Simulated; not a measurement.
# CaTiO3 (model cell, started as cubic perovskite with Ti in the octahedra): a soft mode frozen in, part 3 of 3

Aim: this structure of CaTiO3 (model cell, started as cubic perovskite with Ti in the octahedra) is to be tested for unstable modes, and one is followed downhill.

DFT LDA, scalar-relativistic, plane waves, PAW; PAW set soft_1.

So far. Step 5 (Energy along the mode, all amplitudes (two of the runs …): The lowest of the steps tried is at 0.45 Å, 52.7 meV/atom below the parent; the bottom of the well need not coincide with a step. Step 7 (The new phase in its own primitive cell): The largest force component left is 0.086 meV/Å and the pressure is 0.002 GPa, within the tolerances set. The cell now holds 10.72 Å³/atom. The relaxed cell has a = 5.278, c = 7.694 Å (conventional setting).

### 8. Modes of the new phase

A relaxed structure may still be a saddle point, so its zone-centre modes are computed. The response to a homogeneous field gives the Born charges and the dielectric tensor.

input.yaml reads:

```yaml
crystal:
  lattice:
    - [-2.6390159771, 2.6390159771, 3.8468192548]
    - [2.6390159771, -2.6390159771, 3.8468192548]
    - [2.6390159771, 2.6390159771, -3.8468192548]
  atoms:
    - { symbol: Ca, position: [0.75, 0.25, 0.5] }
    - { symbol: Ca, position: [0.25, 0.75, 0.5] }
    - { symbol: Ti, position: [0.0, 0.0, 0.0] }
    - { symbol: Ti, position: [0.5, 0.5, 0.0] }
    - { symbol: O, position: [0.8130900095, 0.3130900095, 0.126180019] }
    - { symbol: O, position: [0.1869099905, 0.6869099905, 0.873819981] }
    - { symbol: O, position: [0.75, 0.75, 0.0] }
    - { symbol: O, position: [0.25, 0.25, 0.0] }
    - { symbol: O, position: [0.3130900095, 0.1869099905, 0.5] }
    - { symbol: O, position: [0.6869099905, 0.8130900095, 0.5] }
kpoints:
  mp_grid: { grid: [8, 8, 8] }
hamiltonian:
  xc: lda
  pseudopotentials: { kind: paw, paw: { folder: soft_1 }, xc_functional: pbe }
scf:
  occupations: { method: fixed }
output:
  eigenvalues: true
phonons:
  method: dfpt
  dielectric: true
  rigid_motions: translations
```

Launch:

```bash
$ dft run input.yaml --threads 4 --pin off --max-ram 16384MiB --backend cpu --events-out ev --progress --plain --runs-dir out
```

Numbers of over 12 decimals in the logs are rounded to 6 here.

Output:

```text
[...]
Crystal: 10 atoms, lattice volume = 107.163 Å³
Basis set: ecut = 420 eV, 2109 PW (Γ), exchange–correlation on 72×72×72 points (8 copies of the dense FFT grid, shifted against one another)
Bands: 50, of which v1, the nominal top of the filled ones, is band 40 counted from 1 (39 counted from 0)
Symmetry: 16 space group operations
k-points: 260 of 512 (irreducible under 1 space group operation, time reversal used)
[...]
SCF iter   1: F=—  HF=-11796.418460 eV  |F-HF|=—  |Δ(HF+E_count)|=         —  Δρ=6.10e-2  dr2=4.01e0  ethr=3.10e-3  ⟨swp⟩=5.1  Hψ=43025  notcnv=0  defer=1554
[...]
SCF iter  12: F=-11795.250380 eV  HF=-11795.250380 eV  |F-HF|=1.46e-11  |Δ(HF+E_count)|=  3.64e-11  Δρ=1.71e-7  dr2=2.31e-11  ethr=1.00e-12  ⟨swp⟩=16.2  Hψ=80285  notcnv=0
SCF 1 converged in 12 iterations: F = -11795.250380 eV  dr2 = 2.31e-11
[...]
NSCF: frozen V_eff on 3 k-points
DFPT response loops at Γ: preconditioner auto → Resta (q_TF=auto, 2.599 Å⁻¹)  ε∞=5.0 (no band partly filled); β = 1.00, the filter's whole step (`scf.mixing.beta` (0.50) is not read by the response loops at its default; to damp them type it under 1.00, their step now; it binds the ground state too); Broyden in place of MSR1
── the response to a field inside a basis, on 8×8×8 k-points: an SCF that follows is theirs, and a resumed run solves both again ──
Bands: 41, of which v1, the nominal top of the filled ones, is band 40 counted from 1 (39 counted from 0)
k-points: 56 of 512
[...]
Eigensolver: Dense (56 Hₖ)
SCF iter   1: F=—  HF=-11795.135578 eV  |F-HF|=—  |Δ(HF+E_count)|=         —  Δρ=4.43e-4  dr2=5.56e-5  ethr=1.00e-1
[...]
SCF iter   5: F=-11795.135599 eV  HF=-11795.135599 eV  |F-HF|=1.46e-9  |Δ(HF+E_count)|=   5.43e-9  Δρ=5.28e-6  dr2=2.12e-8  ethr=2.39e-10
SCF 1 converged in 5 iterations: F = -11795.135599 eV  dr2 = 2.12e-8
[...]
SCF converged after 12 iterations
Free energy (F): -11795.250380 eV
[...]
Internal energy: -11795.250380 eV  (E = F + TS)
E sigma→0 (E₀):  -11795.250380 eV
Fermi energy:    9.421987 eV
[...]
--- Band table (eV; the first three rows and the last of 260) ---
  k-point 0: bands = [... 36 lower, 9.2443, 9.2443, 9.4220, 9.4220, 11.8216, 11.8216, 11.9634, 13.5038, ... 6 higher]
  k-point 1: bands = [... 36 lower, 9.0717, 9.1099, 9.2495, 9.3327, 11.8142, 12.1025, 12.3035, 13.6523, ... 6 higher]
  k-point 2: bands = [... 36 lower, 8.9658, 8.9746, 9.0453, 9.3680, 11.8059, 12.7150, 12.9473, 13.6122, ... 6 higher]
  k-point 259: bands = [... 36 lower, 7.9143, 8.9741, 9.3482, 9.3482, 12.0724, 13.3219, 13.3219, 13.3766, ... 6 higher]
--- Phonons (Γ-DFPT): 8 representative perturbations + reference, on 260 of 512 k-points (Σ response iterations 32) ---
  k mesh reduced under 1 symmetry operation, with k and −k counted as one. Each operation leaves every solved perturbation unchanged. A smaller set is not considered because the run solves the response to a homogeneous field
  ASR residual: 1.457e-4 → 0.000e0 eV/Å²; symmetrization residual: 6.716e-6 eV/Å²
  ASR residual per site (eV/Å²): 3.98e-5 3.98e-5 5.70e-5 5.70e-5 4.91e-5 4.91e-5 1.46e-4 1.46e-4 4.91e-5 4.91e-5
  Γ frequencies (cm⁻¹): -107.41 -107.41 0.00 0.00 0.00 69.14 69.14 163.35 191.61 191.61 200.36 200.36 222.43 243.86 261.59 261.59 300.23 315.64 442.54 444.96 444.96 446.54 446.54 466.83 541.97 542.11 542.11 553.89 582.48 852.50
  ε∞ (high-frequency dielectric tensor):
        6.322669     0.000000     0.000000
        0.000000     6.322669     0.000000
        0.000000     0.000000     6.369805
  softest optical mode at Γ: -107.41 cm⁻¹; the repairs (sum rule, projections) moved no ω² at Γ by more than (2.43 cm⁻¹)²
  Born effective charges Z* (e; rows j = field, columns β = displacement):
    site 0:
         2.37206   -0.00000    0.00000
        -0.00000    2.37206   -0.00000
         0.00000   -0.00000    2.68492
    site 1:
         2.37206   -0.00000    0.00000
        -0.00000    2.37206   -0.00000
         0.00000   -0.00000    2.68492
    site 2:
         6.99975    0.82745    0.00000
        -0.82745    6.99975   -0.00000
        -0.00000   -0.00000    7.10677
    site 3:
         6.99975   -0.82745    0.00000
         0.82745    6.99975   -0.00000
         0.00000    0.00000    7.10677
    site 4:
        -3.72290    1.77883    0.00000
         1.77883   -3.72290    0.00000
         0.00000    0.00000   -2.11225
    site 5:
        -3.72290    1.77883    0.00000
         1.77883   -3.72290   -0.00000
        -0.00000    0.00000   -2.11225
    site 6:
        -1.92601   -0.00000    0.00000
        -0.00000   -1.92601    0.00000
        -0.00000    0.00000   -5.56720
    site 7:
        -1.92601   -0.00000    0.00000
        -0.00000   -1.92601    0.00000
         0.00000   -0.00000   -5.56720
    site 8:
        -3.72290   -1.77883    0.00000
        -1.77883   -3.72290    0.00000
         0.00000    0.00000   -2.11225
    site 9:
        -3.72290   -1.77883   -0.00000
        -1.77883   -3.72290   -0.00000
         0.00000   -0.00000   -2.11225
  Z* charge neutrality: 6.584e-3 e pre-enforcement
  solved inside a basis spanned on kpoints, on 8×8×8 k-points, its susceptibility summed on 10×10×10: ε∞ is read to err by 2.1e-2, Z* by 2.5e-2 e (field_mesh: kpoints solves on kpoints); Z* is corrected for what the basis lacks
  optical modes at Γ without the LO–TO term, one row a degenerate level:
      ω (cm⁻¹)  modes    IR ((D/Å)²/amu)
       -107.41      2             0.0000
         69.14      2           199.8512
        163.35      1           118.8478
        191.61      2            35.2867
        200.36      2             0.0000
        222.43      1             0.0000
        243.86      1            15.4303
[...]
optical modes at Γ + LO–TO along q̂ = [1.0000, 0.0000, 0.0000]:
      ω (cm⁻¹)  modes    IR ((D/Å)²/amu)
[...]
optical modes at Γ + LO–TO along q̂ = [0.0000, 1.0000, 0.0000]:
      ω (cm⁻¹)  modes    IR ((D/Å)²/amu)
[...]
optical modes at Γ + LO–TO along q̂ = [0.0000, 0.0000, 1.0000]:
      ω (cm⁻¹)  modes    IR ((D/Å)²/amu)
[...]
300.23      1             0.0000
        315.64      1             0.0000
        442.54      1             0.0000
        444.96      2            15.1423
        446.54      2             0.0000
        466.83      1             0.0000
        480.98      1            15.5039
        541.97      1             0.0000
        542.11      2            66.8255
        553.89      1             0.0000
        822.53      1           156.5034
        852.50      1             0.0000
```

Run time: 2.9 min. Hardware: 4 threads of AMD EPYC 9R45, shared host; peak memory 5.4 GiB.

Numbers from this step:

```yaml
sum_rule_residual_before_enforcement: 1.46e-4 eV/Å²
miss_of_the_charge_sum_rule: 0.006584 e
estimated_error_of_the_dielectric_tensor: 0.02112
estimated_error_of_the_born_charges: 0.02479 e
point_group: 4/mmm
highest_optical_mode_at_the_zone_centre_no_lo_to_term: 852.5 cm⁻¹
lowest_optical_zone_centre_mode: -107.4 cm⁻¹
mean_high_frequency_dielectric_constant: 6.338
largest_born_charge_third_of_the_trace: 7.035 e
top_of_the_zone_centre_spectrum_with_the_field: 852.5 cm⁻¹
```

Without the LO-TO term. Patterns of degenerate modes are one choice out of their space. Modes at Γ, with each element's share of the kinetic energy (negative means imaginary):

```
mode  frequency (cm⁻¹)  symmetry  Ca %  Ti %  O %
   1            -107.4        Eg    13     0   87
   2            -107.4        Eg    13     0   87
   3               0.0  acoustic    29    35   35
   4               0.0  acoustic    29    35   35
   5               0.0  acoustic    29    35   35
   6              69.1        Eu    21    14   65
   7              69.1        Eu    21    14   65
   8             163.3       A2u     0    53   47
   9             191.6        Eu    43    54    4
  10             191.6        Eu    43    54    4
  11             200.4        Eg    86     0   14
  12             200.4        Eg    86     0   14
  13             222.4       B2g   100     0    0
  14             243.9       A2u    70    12   18
  15             261.6        Eu     7     2   92
  16             261.6        Eu     7     2   92
  17             300.2       B1u     0     0  100
  18             315.6       A1g     0     0  100
  19             442.5       A1u     0   100    0
  20             445.0        Eu     0    95    5
  21             445.0        Eu     0    95    5
  22             446.5        Eg     1     0   99
  23             446.5        Eg     1     0   99
  24             466.8       B2g     0     0  100
  25             542.0       A2g     0     0  100
  26             542.1        Eu     0     0   99
  27             542.1        Eu     0     0   99
  28             553.9       B1g     0     0  100
  29             582.5       A2u     0     0   99
  30             852.5       A2g     0     0  100
```

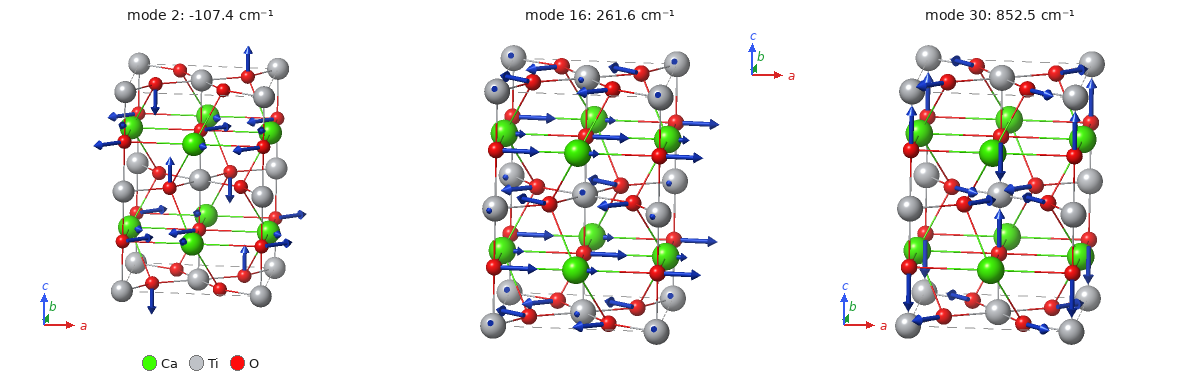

Displacement patterns of modes 2, 16 and 30 at Γ; arrows are exaggerated. Some periodic images of atoms are drawn too.

Optical modes at the zone centre, without and with the macroscopic field of the longitudinal modes; each column is sorted by frequency, so a row need not hold one and the same mode. Modes with and without the field, by row:

```
rank among optical modes  no field (cm⁻¹)  q along (1, 0, 0) (cm⁻¹)  q along (0, 0, 1) (cm⁻¹)
                       1           -107.4                    -107.4                    -107.4
                       2           -107.4                    -107.4                    -107.4
                       3             69.1                      69.1                      69.1
                       4             69.1                     163.3                      69.1
                       5            163.3                     176.5                     191.6
                       6            191.6                     191.6                     191.6
                       7            191.6                     200.4                     200.4
                       8            200.4                     200.4                     200.4
                       9            200.4                     222.4                     222.4
                      10            222.4                     243.9                     235.2
                      11            243.9                     256.3                     261.6
                      12            261.6                     261.6                     261.6
                      13            261.6                     300.2                     300.2
                      14            300.2                     315.6                     315.6
                      15            315.6                     406.5                     442.5
                      16            442.5                     442.5                       445
                      17              445                       445                       445
                      18              445                     446.5                     446.5
                      19            446.5                     446.5                     446.5
                      20            446.5                     466.8                     466.8
                      21            466.8                     477.3                       481
                      22              542                       542                       542
                      23            542.1                     542.1                     542.1
                      24            542.1                     553.9                     542.1
                      25            553.9                     582.5                     553.9
                      26            582.5                     791.1                     822.5
                      27            852.5                     852.5                     852.5
```

Born charge (rows field, columns displacement) (e), principal values of the symmetric part by kind of site:

```
atom  atoms with these values    low  middle   high   mean
 Ca1                        2   2.37    2.37   2.68   2.48
 Ti3                        2   7.00    7.00   7.11   7.04
  O5                        4  -5.50   -2.11  -1.94  -3.19
  O7                        2  -5.57   -1.93  -1.93  -3.14
```

In full for O5:

```
-3.72  1.78  0.00
 1.78 -3.72  0.00
 0.00  0.00 -2.11
```

High-frequency dielectric tensor:

```
6.32 0.00 0.00
0.00 6.32 0.00
0.00 0.00 6.37
```

Transverse modes; imaginary modes are left out. Infrared lines, with heights relative to the strongest:

```
position (cm⁻¹)  lines merged  relative intensity
             69             1                 100
            163             1                  59
            192             1                  18
            200             1                 0.0
            222             1                 0.0
            244             1                 7.7
            262             1                 4.7
            300             1                 0.0
            316             1                 0.0
            442             1                 0.0
            445             1                 7.6
            446             1                 0.0
            467             1                 0.0
            542             2                  33
            554             1                 0.0
            582             1                  19
            852             1                 0.0
```

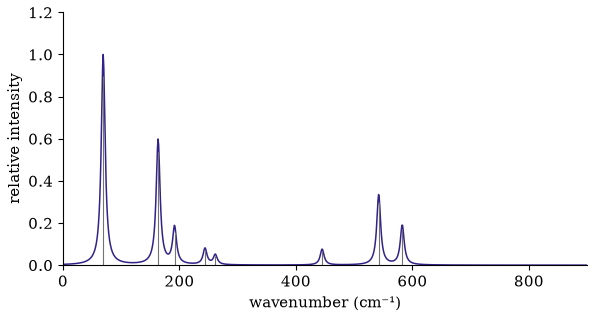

The infrared spectrum, broadened with Lorentzians of width 8 cm⁻¹; bars mark the lines.

Before it was imposed, the acoustic sum rule was missed by 1.5e-4 eV/Å² and the charge sum rule by 0.0066 e. Small misses are needed for a sound result but don't prove that mesh and cutoff are converged. The lowest optical mode is imaginary, 107.4i cm⁻¹, so the energy falls along it.

### 9. Results

| Property | Result |
| --- | --- |
| unstable mode of the parent | q = (-0.5, -0.5, -0.5), 221i cm⁻¹ |
| depth at the lowest point sampled | 52.7 meV/atom |
| largest atomic shift at that point | 0.45 Å |
| space group reached (within 0.01 Å) | I4/mcm |
| energy gained over the parent (first relaxation, on the mesh of the frozen mode) | 61.2 meV/atom |
| volume per atom, phase reached | 10.7 Å³ |
| gap on the k-mesh, phase reached | 2.38 eV |
| lowest optical zone-centre mode, phase reached | -107 cm⁻¹ |
| highest optical mode at the zone centre (no LO-TO term), phase reached | 852 cm⁻¹ |

Along this mode the structure falls into I4/mcm, 61.2 meV/atom below the parent. At the parent's cell the well is 52.70 meV/atom deep on the steps tried, with its lowest point at a shift of 0.45 Å. Relaxing atoms and cell changes the gain by +8.47 meV/atom against the lowest step (energies at zero smearing). The new phase still has an imaginary mode at the zone centre of its cell, so it is a saddle point on the way to a lower structure. Of the 4 patterns followed to their end from this parent, this one ends 7.08 meV/atom above the lowest, Imma. Each path keeps the symmetry of its pattern, so a lower phase may lie along a pattern not tried. The PAW files were made for PBE and serve the other functionals too. The starting cell was built on a prototype and not taken from a measurement, so the phase need not exist.

[Logs are printed without paths, hosts, clocks, repeated set-up lines and the standing remarks that a program may print on its own settings, such as how far it seeks lower states.]

[Hosts, paths, dates, database ids (printed as entryN), source tags and the programs' standing remarks are cut or masked in the printed files.]
